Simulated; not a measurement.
**Run report: C2H6B2, molecular dynamics (part 2 of 6)**

The same run, continued: C2H6B2; RKS PBE-D4/STO-3G. It belongs to a series of runs on one base structure; here: dynamics from the start.

Geometry of the input (Å):
```
B  -1.1685  1.6044  -0.2832
C  0.0044  0.6753  0.1300
C  0.0190  -0.6821  -0.1404
B  1.1835  -1.6156  0.2868
H  -2.0870  1.1472  -0.8677
H  -1.1537  2.7551  -0.0196
H  0.8835  1.0817  0.6728
H  -0.8602  -1.0876  -0.6835
H  1.1507  -2.7725  0.0530
H  2.1115  -1.1571  0.8549
```

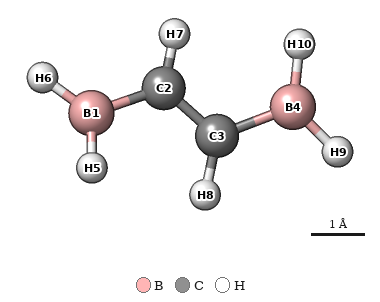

*The geometry at step 182 of the log (ball-and-stick view, seen at a tilt; atoms are numbered from 1 in the order of the input).*

## The program's output, continued
```
md step   112: t =    28.00 fs  T =   439.7 K (target 813.6 K)  F+E_penalty+E_count = -3473.82896719 eV  E_kin = 0.568411 eV  (13 SCF iters)
md step   113: t =    28.25 fs  T =   462.1 K (target 816.7 K)  F+E_penalty+E_count = -3473.83102464 eV  E_kin = 0.597278 eV  (13 SCF iters)
md step   114: t =    28.50 fs  T =   488.6 K (target 819.8 K)  F+E_penalty+E_count = -3473.82870290 eV  E_kin = 0.631623 eV  (13 SCF iters)
md step   115: t =    28.75 fs  T =   472.8 K (target 822.9 K)  F+E_penalty+E_count = -3473.82162882 eV  E_kin = 0.611077 eV  (13 SCF iters)
md step   116: t =    29.00 fs  T =   469.7 K (target 826.0 K)  F+E_penalty+E_count = -3473.81448265 eV  E_kin = 0.607072 eV  (13 SCF iters)
md step   117: t =    29.25 fs  T =   430.8 K (target 829.1 K)  F+E_penalty+E_count = -3473.80732873 eV  E_kin = 0.556826 eV  (13 SCF iters)
md step   118: t =    29.50 fs  T =   418.0 K (target 832.2 K)  F+E_penalty+E_count = -3473.79868545 eV  E_kin = 0.540264 eV  (13 SCF iters)
md step   119: t =    29.75 fs  T =   454.1 K (target 835.3 K)  F+E_penalty+E_count = -3473.79282687 eV  E_kin = 0.587016 eV  (13 SCF iters)
md step   120: t =    30.00 fs  T =   498.1 K (target 838.4 K)  F+E_penalty+E_count = -3473.79189569 eV  E_kin = 0.643844 eV  (13 SCF iters)
md step   121: t =    30.25 fs  T =   507.0 K (target 841.6 K)  F+E_penalty+E_count = -3473.79084495 eV  E_kin = 0.655358 eV  (13 SCF iters)
md step   122: t =    30.50 fs  T =   525.4 K (target 844.7 K)  F+E_penalty+E_count = -3473.78679781 eV  E_kin = 0.679154 eV  (13 SCF iters)
md step   123: t =    30.75 fs  T =   529.4 K (target 847.8 K)  F+E_penalty+E_count = -3473.78290257 eV  E_kin = 0.684350 eV  (13 SCF iters)
md step   124: t =    31.00 fs  T =   548.8 K (target 850.9 K)  F+E_penalty+E_count = -3473.78290044 eV  E_kin = 0.709439 eV  (13 SCF iters)
md step   125: t =    31.25 fs  T =   540.9 K (target 854.0 K)  F+E_penalty+E_count = -3473.78590174 eV  E_kin = 0.699115 eV  (12 SCF iters)
md step   126: t =    31.50 fs  T =   572.3 K (target 857.1 K)  F+E_penalty+E_count = -3473.79112327 eV  E_kin = 0.739768 eV  (12 SCF iters)
md step   127: t =    31.75 fs  T =   556.9 K (target 860.2 K)  F+E_penalty+E_count = -3473.79642461 eV  E_kin = 0.719902 eV  (12 SCF iters)
md step   128: t =    32.00 fs  T =   583.1 K (target 863.3 K)  F+E_penalty+E_count = -3473.80161388 eV  E_kin = 0.753772 eV  (12 SCF iters)
md step   129: t =    32.25 fs  T =   577.8 K (target 866.4 K)  F+E_penalty+E_count = -3473.80808778 eV  E_kin = 0.746902 eV  (13 SCF iters)
md step   130: t =    32.50 fs  T =   604.9 K (target 869.6 K)  F+E_penalty+E_count = -3473.81745495 eV  E_kin = 0.781955 eV  (13 SCF iters)
md step   131: t =    32.75 fs  T =   601.6 K (target 872.7 K)  F+E_penalty+E_count = -3473.82815684 eV  E_kin = 0.777649 eV  (13 SCF iters)
md step   132: t =    33.00 fs  T =   596.3 K (target 875.8 K)  F+E_penalty+E_count = -3473.83884229 eV  E_kin = 0.770794 eV  (12 SCF iters)
md step   133: t =    33.25 fs  T =   613.3 K (target 878.9 K)  F+E_penalty+E_count = -3473.85138069 eV  E_kin = 0.792767 eV  (13 SCF iters)
md step   134: t =    33.50 fs  T =   614.5 K (target 882.0 K)  F+E_penalty+E_count = -3473.86753500 eV  E_kin = 0.794317 eV  (13 SCF iters)
md step   135: t =    33.75 fs  T =   631.5 K (target 885.1 K)  F+E_penalty+E_count = -3473.88620196 eV  E_kin = 0.816320 eV  (13 SCF iters)
md step   136: t =    34.00 fs  T =   659.3 K (target 888.2 K)  F+E_penalty+E_count = -3473.90375764 eV  E_kin = 0.852270 eV  (13 SCF iters)
md step   137: t =    34.25 fs  T =   685.2 K (target 891.3 K)  F+E_penalty+E_count = -3473.91727250 eV  E_kin = 0.885626 eV  (13 SCF iters)
md step   138: t =    34.50 fs  T =   686.9 K (target 894.4 K)  F+E_penalty+E_count = -3473.92452441 eV  E_kin = 0.887909 eV  (13 SCF iters)
md step   139: t =    34.75 fs  T =   676.0 K (target 897.6 K)  F+E_penalty+E_count = -3473.92516120 eV  E_kin = 0.873821 eV  (13 SCF iters)
md step   140: t =    35.00 fs  T =   712.3 K (target 900.7 K)  F+E_penalty+E_count = -3473.92081839 eV  E_kin = 0.920734 eV  (13 SCF iters)
md step   141: t =    35.25 fs  T =   748.5 K (target 903.8 K)  F+E_penalty+E_count = -3473.91457852 eV  E_kin = 0.967564 eV  (13 SCF iters)
md step   142: t =    35.50 fs  T =   735.7 K (target 906.9 K)  F+E_penalty+E_count = -3473.90698017 eV  E_kin = 0.950950 eV  (13 SCF iters)
md step   143: t =    35.75 fs  T =   713.1 K (target 910.0 K)  F+E_penalty+E_count = -3473.89674984 eV  E_kin = 0.921742 eV  (13 SCF iters)
md step   144: t =    36.00 fs  T =   712.4 K (target 913.1 K)  F+E_penalty+E_count = -3473.88311112 eV  E_kin = 0.920873 eV  (13 SCF iters)
md step   145: t =    36.25 fs  T =   643.1 K (target 916.2 K)  F+E_penalty+E_count = -3473.86515428 eV  E_kin = 0.831248 eV  (12 SCF iters)
md step   146: t =    36.50 fs  T =   633.5 K (target 919.3 K)  F+E_penalty+E_count = -3473.84422180 eV  E_kin = 0.818880 eV  (12 SCF iters)
md step   147: t =    36.75 fs  T =   620.8 K (target 922.4 K)  F+E_penalty+E_count = -3473.82338270 eV  E_kin = 0.802510 eV  (12 SCF iters)
md step   148: t =    37.00 fs  T =   615.6 K (target 925.6 K)  F+E_penalty+E_count = -3473.80512121 eV  E_kin = 0.795754 eV  (13 SCF iters)
md step   149: t =    37.25 fs  T =   582.1 K (target 928.7 K)  F+E_penalty+E_count = -3473.78908366 eV  E_kin = 0.752487 eV  (13 SCF iters)
md step   150: t =    37.50 fs  T =   579.2 K (target 931.8 K)  F+E_penalty+E_count = -3473.77806010 eV  E_kin = 0.748664 eV  (13 SCF iters)
md step   151: t =    37.75 fs  T =   567.6 K (target 934.9 K)  F+E_penalty+E_count = -3473.77185537 eV  E_kin = 0.733652 eV  (13 SCF iters)
md step   152: t =    38.00 fs  T =   564.7 K (target 938.0 K)  F+E_penalty+E_count = -3473.76790130 eV  E_kin = 0.729992 eV  (13 SCF iters)
md step   153: t =    38.25 fs  T =   560.6 K (target 941.1 K)  F+E_penalty+E_count = -3473.76668356 eV  E_kin = 0.724657 eV  (13 SCF iters)
md step   154: t =    38.50 fs  T =   549.4 K (target 944.2 K)  F+E_penalty+E_count = -3473.76927714 eV  E_kin = 0.710169 eV  (13 SCF iters)
md step   155: t =    38.75 fs  T =   586.5 K (target 947.3 K)  F+E_penalty+E_count = -3473.77406191 eV  E_kin = 0.758145 eV  (13 SCF iters)
md step   156: t =    39.00 fs  T =   575.9 K (target 950.4 K)  F+E_penalty+E_count = -3473.77667090 eV  E_kin = 0.744457 eV  (13 SCF iters)
md step   157: t =    39.25 fs  T =   609.1 K (target 953.6 K)  F+E_penalty+E_count = -3473.77481254 eV  E_kin = 0.787284 eV  (13 SCF iters)
md step   158: t =    39.50 fs  T =   603.2 K (target 956.7 K)  F+E_penalty+E_count = -3473.76939969 eV  E_kin = 0.779679 eV  (13 SCF iters)
md step   159: t =    39.75 fs  T =   615.7 K (target 959.8 K)  F+E_penalty+E_count = -3473.76127949 eV  E_kin = 0.795834 eV  (13 SCF iters)
md step   160: t =    40.00 fs  T =   586.3 K (target 962.9 K)  F+E_penalty+E_count = -3473.75219588 eV  E_kin = 0.757863 eV  (13 SCF iters)
md step   161: t =    40.25 fs  T =   546.6 K (target 966.0 K)  F+E_penalty+E_count = -3473.74372223 eV  E_kin = 0.706515 eV  (13 SCF iters)
md step   162: t =    40.50 fs  T =   535.7 K (target 969.1 K)  F+E_penalty+E_count = -3473.73649650 eV  E_kin = 0.692504 eV  (13 SCF iters)
md step   163: t =    40.75 fs  T =   536.4 K (target 972.2 K)  F+E_penalty+E_count = -3473.73250251 eV  E_kin = 0.693358 eV  (12 SCF iters)
md step   164: t =    41.00 fs  T =   510.7 K (target 975.3 K)  F+E_penalty+E_count = -3473.73205688 eV  E_kin = 0.660154 eV  (12 SCF iters)
md step   165: t =    41.25 fs  T =   504.6 K (target 978.4 K)  F+E_penalty+E_count = -3473.73056884 eV  E_kin = 0.652240 eV  (12 SCF iters)
md step   166: t =    41.50 fs  T =   470.1 K (target 981.6 K)  F+E_penalty+E_count = -3473.72673948 eV  E_kin = 0.607671 eV  (12 SCF iters)
md step   167: t =    41.75 fs  T =   466.4 K (target 984.7 K)  F+E_penalty+E_count = -3473.72228097 eV  E_kin = 0.602833 eV  (12 SCF iters)
md step   168: t =    42.00 fs  T =   502.2 K (target 987.8 K)  F+E_penalty+E_count = -3473.71643044 eV  E_kin = 0.649106 eV  (12 SCF iters)
md step   169: t =    42.25 fs  T =   461.8 K (target 990.9 K)  F+E_penalty+E_count = -3473.71125758 eV  E_kin = 0.596934 eV  (12 SCF iters)
md step   170: t =    42.50 fs  T =   423.3 K (target 994.0 K)  F+E_penalty+E_count = -3473.70982785 eV  E_kin = 0.547192 eV  (12 SCF iters)
md step   171: t =    42.75 fs  T =   421.0 K (target 997.1 K)  F+E_penalty+E_count = -3473.71505763 eV  E_kin = 0.544217 eV  (12 SCF iters)
md step   172: t =    43.00 fs  T =   447.8 K (target 1000.2 K)  F+E_penalty+E_count = -3473.72616214 eV  E_kin = 0.578766 eV  (12 SCF iters)
md step   173: t =    43.25 fs  T =   462.3 K (target 1003.3 K)  F+E_penalty+E_count = -3473.73712560 eV  E_kin = 0.597530 eV  (12 SCF iters)
md step   174: t =    43.50 fs  T =   479.5 K (target 1006.4 K)  F+E_penalty+E_count = -3473.74898385 eV  E_kin = 0.619860 eV  (12 SCF iters)
md step   175: t =    43.75 fs  T =   450.8 K (target 1009.6 K)  F+E_penalty+E_count = -3473.76326963 eV  E_kin = 0.582655 eV  (13 SCF iters)
md step   176: t =    44.00 fs  T =   470.2 K (target 1012.7 K)  F+E_penalty+E_count = -3473.78073267 eV  E_kin = 0.607735 eV  (13 SCF iters)
md step   177: t =    44.25 fs  T =   528.4 K (target 1015.8 K)  F+E_penalty+E_count = -3473.79981543 eV  E_kin = 0.682969 eV  (13 SCF iters)
md step   178: t =    44.50 fs  T =   529.2 K (target 1018.9 K)  F+E_penalty+E_count = -3473.81360075 eV  E_kin = 0.684001 eV  (13 SCF iters)
md step   179: t =    44.75 fs  T =   582.3 K (target 1022.0 K)  F+E_penalty+E_count = -3473.82208449 eV  E_kin = 0.752647 eV  (13 SCF iters)
md step   180: t =    45.00 fs  T =   603.7 K (target 1025.1 K)  F+E_penalty+E_count = -3473.82474428 eV  E_kin = 0.780317 eV  (13 SCF iters)
md step   181: t =    45.25 fs  T =   620.0 K (target 1028.2 K)  F+E_penalty+E_count = -3473.82076730 eV  E_kin = 0.801358 eV  (13 SCF iters)
md step   182: t =    45.50 fs  T =   634.6 K (target 1031.3 K)  F+E_penalty+E_count = -3473.81300357 eV  E_kin = 0.820271 eV  (13 SCF iters)
md step   183: t =    45.75 fs  T =   611.8 K (target 1034.4 K)  F+E_penalty+E_count = -3473.80361637 eV  E_kin = 0.790790 eV  (13 SCF iters)
md step   184: t =    46.00 fs  T =   595.4 K (target 1037.6 K)  F+E_penalty+E_count = -3473.79764956 eV  E_kin = 0.769653 eV  (12 SCF iters)
md step   185: t =    46.25 fs  T =   643.9 K (target 1040.7 K)  F+E_penalty+E_count = -3473.79384807 eV  E_kin = 0.832327 eV  (13 SCF iters)
md step   186: t =    46.50 fs  T =   620.3 K (target 1043.8 K)  F+E_penalty+E_count = -3473.79095442 eV  E_kin = 0.801772 eV  (13 SCF iters)
md step   187: t =    46.75 fs  T =   678.4 K (target 1046.9 K)  F+E_penalty+E_count = -3473.79277581 eV  E_kin = 0.876881 eV  (12 SCF iters)
md step   188: t =    47.00 fs  T =   708.8 K (target 1050.0 K)  F+E_penalty+E_count = -3473.79321312 eV  E_kin = 0.916197 eV  (13 SCF iters)
md step   189: t =    47.25 fs  T =   708.3 K (target 1053.1 K)  F+E_penalty+E_count = -3473.78966135 eV  E_kin = 0.915485 eV  (13 SCF iters)
md step   190: t =    47.50 fs  T =   721.3 K (target 1056.2 K)  F+E_penalty+E_count = -3473.78236236 eV  E_kin = 0.932372 eV  (13 SCF iters)
md step   191: t =    47.75 fs  T =   663.0 K (target 1059.3 K)  F+E_penalty+E_count = -3473.76973233 eV  E_kin = 0.857009 eV  (13 SCF iters)
md step   192: t =    48.00 fs  T =   640.8 K (target 1062.4 K)  F+E_penalty+E_count = -3473.75250622 eV  E_kin = 0.828270 eV  (13 SCF iters)
md step   193: t =    48.25 fs  T =   623.9 K (target 1065.6 K)  F+E_penalty+E_count = -3473.73329738 eV  E_kin = 0.806407 eV  (13 SCF iters)
md step   194: t =    48.50 fs  T =   543.3 K (target 1068.7 K)  F+E_penalty+E_count = -3473.71591256 eV  E_kin = 0.702243 eV  (13 SCF iters)
md step   195: t =    48.75 fs  T =   537.1 K (target 1071.8 K)  F+E_penalty+E_count = -3473.70272974 eV  E_kin = 0.694234 eV  (13 SCF iters)
md step   196: t =    49.00 fs  T =   527.3 K (target 1074.9 K)  F+E_penalty+E_count = -3473.69186654 eV  E_kin = 0.681635 eV  (13 SCF iters)
md step   197: t =    49.25 fs  T =   551.7 K (target 1078.0 K)  F+E_penalty+E_count = -3473.68283633 eV  E_kin = 0.713178 eV  (13 SCF iters)
md step   198: t =    49.50 fs  T =   500.2 K (target 1081.1 K)  F+E_penalty+E_count = -3473.67626740 eV  E_kin = 0.646551 eV  (13 SCF iters)
md step   199: t =    49.75 fs  T =   517.1 K (target 1084.2 K)  F+E_penalty+E_count = -3473.67097639 eV  E_kin = 0.668385 eV  (13 SCF iters)
md step   200: t =    50.00 fs  T =   546.7 K (target 1087.3 K)  F+E_penalty+E_count = -3473.66660998 eV  E_kin = 0.706716 eV  (13 SCF iters)
md step   201: t =    50.25 fs  T =   575.7 K (target 1090.4 K)  F+E_penalty+E_count = -3473.66269328 eV  E_kin = 0.744171 eV  (13 SCF iters)
md step   202: t =    50.50 fs  T =   578.5 K (target 1093.6 K)  F+E_penalty+E_count = -3473.65812367 eV  E_kin = 0.747739 eV  (13 SCF iters)
md step   203: t =    50.75 fs  T =   572.3 K (target 1096.7 K)  F+E_penalty+E_count = -3473.65235177 eV  E_kin = 0.739721 eV  (12 SCF iters)
md step   204: t =    51.00 fs  T =   557.4 K (target 1099.8 K)  F+E_penalty+E_count = -3473.64756757 eV  E_kin = 0.720491 eV  (12 SCF iters)
md step   205: t =    51.25 fs  T =   556.3 K (target 1102.9 K)  F+E_penalty+E_count = -3473.64749419 eV  E_kin = 0.719080 eV  (12 SCF iters)
md step   206: t =    51.50 fs  T =   580.5 K (target 1106.0 K)  F+E_penalty+E_count = -3473.65163856 eV  E_kin = 0.750339 eV  (12 SCF iters)
md step   207: t =    51.75 fs  T =   628.5 K (target 1109.1 K)  F+E_penalty+E_count = -3473.65561828 eV  E_kin = 0.812454 eV  (13 SCF iters)
md step   208: t =    52.00 fs  T =   631.6 K (target 1112.2 K)  F+E_penalty+E_count = -3473.65865166 eV  E_kin = 0.816447 eV  (13 SCF iters)
md step   209: t =    52.25 fs  T =   639.0 K (target 1115.3 K)  F+E_penalty+E_count = -3473.66315600 eV  E_kin = 0.825964 eV  (13 SCF iters)
md step   210: t =    52.50 fs  T =   731.9 K (target 1118.4 K)  F+E_penalty+E_count = -3473.66764943 eV  E_kin = 0.946061 eV  (13 SCF iters)
md step   211: t =    52.75 fs  T =   696.3 K (target 1121.6 K)  F+E_penalty+E_count = -3473.67027484 eV  E_kin = 0.900098 eV  (19 SCF iters)
md step   212: t =    53.00 fs  T =   728.8 K (target 1124.7 K)  F+E_penalty+E_count = -3473.66889798 eV  E_kin = 0.942022 eV  (19 SCF iters)
md step   213: t =    53.25 fs  T =   749.0 K (target 1127.8 K)  F+E_penalty+E_count = -3473.66036817 eV  E_kin = 0.968190 eV  (19 SCF iters)
md step   214: t =    53.50 fs  T =   763.6 K (target 1130.9 K)  F+E_penalty+E_count = -3473.64423232 eV  E_kin = 0.987074 eV  (19 SCF iters)
md step   215: t =    53.75 fs  T =   712.2 K (target 1134.0 K)  F+E_penalty+E_count = -3473.62155532 eV  E_kin = 0.920565 eV  (19 SCF iters)
md step   216: t =    54.00 fs  T =   652.5 K (target 1137.1 K)  F+E_penalty+E_count = -3473.59440367 eV  E_kin = 0.843483 eV  (19 SCF iters)
md step   217: t =    54.25 fs  T =   626.7 K (target 1140.2 K)  F+E_penalty+E_count = -3473.56200660 eV  E_kin = 0.810029 eV  (19 SCF iters)
md step   218: t =    54.50 fs  T =   622.5 K (target 1143.3 K)  F+E_penalty+E_count = -3473.53062630 eV  E_kin = 0.804682 eV  (19 SCF iters)
md step   219: t =    54.75 fs  T =   554.2 K (target 1146.4 K)  F+E_penalty+E_count = -3473.50559658 eV  E_kin = 0.716377 eV  (19 SCF iters)
md step   220: t =    55.00 fs  T =   544.7 K (target 1149.6 K)  F+E_penalty+E_count = -3473.49089532 eV  E_kin = 0.704065 eV  (13 SCF iters)
md step   221: t =    55.25 fs  T =   587.3 K (target 1152.7 K)  F+E_penalty+E_count = -3473.48915043 eV  E_kin = 0.759103 eV  (13 SCF iters)
md step   222: t =    55.50 fs  T =   596.8 K (target 1155.8 K)  F+E_penalty+E_count = -3473.49952851 eV  E_kin = 0.771408 eV  (13 SCF iters)
md step   223: t =    55.75 fs  T =   625.1 K (target 1158.9 K)  F+E_penalty+E_count = -3473.52430682 eV  E_kin = 0.807987 eV  (12 SCF iters)
md step   224: t =    56.00 fs  T =   620.0 K (target 1162.0 K)  F+E_penalty+E_count = -3473.56099136 eV  E_kin = 0.801431 eV  (12 SCF iters)
md step   225: t =    56.25 fs  T =   637.8 K (target 1165.1 K)  F+E_penalty+E_count = -3473.60671125 eV  E_kin = 0.824472 eV  (12 SCF iters)
md step   226: t =    56.50 fs  T =   676.3 K (target 1168.2 K)  F+E_penalty+E_count = -3473.65972296 eV  E_kin = 0.874221 eV  (12 SCF iters)
md step   227: t =    56.75 fs  T =   673.4 K (target 1171.3 K)  F+E_penalty+E_count = -3473.71767406 eV  E_kin = 0.870399 eV  (12 SCF iters)
md step   228: t =    57.00 fs  T =   740.8 K (target 1174.4 K)  F+E_penalty+E_count = -3473.77713418 eV  E_kin = 0.957597 eV  (19 SCF iters)
md step   229: t =    57.25 fs  T =   796.7 K (target 1177.6 K)  F+E_penalty+E_count = -3473.83122302 eV  E_kin = 1.029795 eV  (19 SCF iters)
md step   230: t =    57.50 fs  T =   819.3 K (target 1180.7 K)  F+E_penalty+E_count = -3473.87417710 eV  E_kin = 1.058998 eV  (19 SCF iters)
md step   231: t =    57.75 fs  T =   854.7 K (target 1183.8 K)  F+E_penalty+E_count = -3473.90334419 eV  E_kin = 1.104818 eV  (19 SCF iters)
md step   232: t =    58.00 fs  T =   921.1 K (target 1186.9 K)  F+E_penalty+E_count = -3473.92119753 eV  E_kin = 1.190647 eV  (19 SCF iters)
md step   233: t =    58.25 fs  T =   927.2 K (target 1190.0 K)  F+E_penalty+E_count = -3473.92678222 eV  E_kin = 1.198563 eV  (19 SCF iters)
md step   234: t =    58.50 fs  T =   911.4 K (target 1193.1 K)  F+E_penalty+E_count = -3473.91942631 eV  E_kin = 1.178140 eV  (19 SCF iters)
md step   235: t =    58.75 fs  T =   932.3 K (target 1196.2 K)  F+E_penalty+E_count = -3473.90234899 eV  E_kin = 1.205037 eV  (19 SCF iters)
md step   236: t =    59.00 fs  T =   946.3 K (target 1199.3 K)  F+E_penalty+E_count = -3473.87539859 eV  E_kin = 1.223236 eV  (19 SCF iters)
md step   237: t =    59.25 fs  T =   891.3 K (target 1202.4 K)  F+E_penalty+E_count = -3473.84099956 eV  E_kin = 1.152153 eV  (19 SCF iters)
md step   238: t =    59.50 fs  T =   864.3 K (target 1205.6 K)  F+E_penalty+E_count = -3473.80408632 eV  E_kin = 1.117232 eV  (13 SCF iters)
md step   239: t =    59.75 fs  T =   801.9 K (target 1208.7 K)  F+E_penalty+E_count = -3473.76703566 eV  E_kin = 1.036481 eV  (13 SCF iters)
md step   240: t =    60.00 fs  T =   804.0 K (target 1211.8 K)  F+E_penalty+E_count = -3473.73362302 eV  E_kin = 1.039314 eV  (13 SCF iters)
md step   241: t =    60.25 fs  T =   781.0 K (target 1214.9 K)  F+E_penalty+E_count = -3473.70667633 eV  E_kin = 1.009575 eV  (13 SCF iters)
md step   242: t =    60.50 fs  T =   711.4 K (target 1218.0 K)  F+E_penalty+E_count = -3473.68681501 eV  E_kin = 0.919493 eV  (13 SCF iters)
md step   243: t =    60.75 fs  T =   706.6 K (target 1221.1 K)  F+E_penalty+E_count = -3473.67813402 eV  E_kin = 0.913297 eV  (13 SCF iters)
md step   244: t =    61.00 fs  T =   657.8 K (target 1224.2 K)  F+E_penalty+E_count = -3473.68180018 eV  E_kin = 0.850319 eV  (13 SCF iters)
md step   245: t =    61.25 fs  T =   629.4 K (target 1227.3 K)  F+E_penalty+E_count = -3473.69322286 eV  E_kin = 0.813553 eV  (13 SCF iters)
md step   246: t =    61.50 fs  T =   659.8 K (target 1230.4 K)  F+E_penalty+E_count = -3473.71240711 eV  E_kin = 0.852839 eV  (13 SCF iters)
md step   247: t =    61.75 fs  T =   777.2 K (target 1233.6 K)  F+E_penalty+E_count = -3473.74275757 eV  E_kin = 1.004641 eV  (12 SCF iters)
md step   248: t =    62.00 fs  T =   787.1 K (target 1236.7 K)  F+E_penalty+E_count = -3473.77793177 eV  E_kin = 1.017369 eV  (12 SCF iters)
md step   249: t =    62.25 fs  T =   831.1 K (target 1239.8 K)  F+E_penalty+E_count = -3473.81295879 eV  E_kin = 1.074312 eV  (13 SCF iters)
md step   250: t =    62.50 fs  T =   837.6 K (target 1242.9 K)  F+E_penalty+E_count = -3473.84847502 eV  E_kin = 1.082709 eV  (13 SCF iters)
md step   251: t =    62.75 fs  T =   827.0 K (target 1246.0 K)  F+E_penalty+E_count = -3473.88214877 eV  E_kin = 1.069008 eV  (18 SCF iters)
```

Time and hardware: the PBE-D4/STO-3G dynamics run behind this (10 atoms in its input) took 3.7 min (wall time) on one thread of Arm Neoverse V2. Launch command: `dft run input.yaml --threads 1 --pin off --max-ram 2048MiB --backend cpu --events-out ev --progress --plain --runs-dir out`. The host was shared, so the time is rough. The program was a development build.
